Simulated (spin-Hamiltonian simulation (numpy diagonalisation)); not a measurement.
# A muon and two ¹⁹F nuclei

Without an applied field, a muon's spin precesses in the fields of nearby nuclear moments. The curve is computed for a muon at rest with two ¹⁹F nuclei on opposite sides, both 1.15 Å away, averaged over a powder.

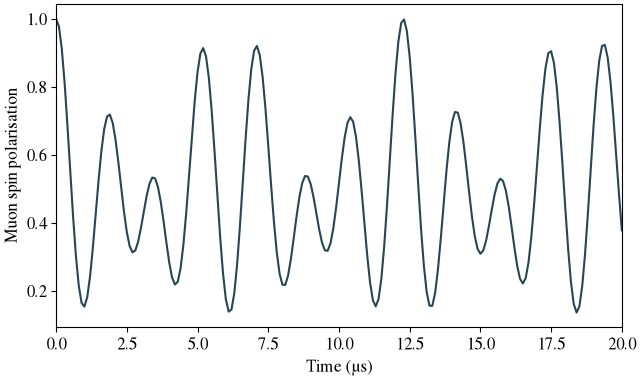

The polarisation first falls to 0.15 at 1.0 µs. Several frequencies overlap in the signal; the strongest parts are near 0.57 and 0.41 MHz. They scale with the dipolar frequency (μ₀/4π) h γ_μ γ_n / r³, 0.240 MHz for the ¹⁹F nuclei, and so with 1/r³: the signal measures the distance to them. For this arrangement of nuclei a share of 0.49 doesn't oscillate.
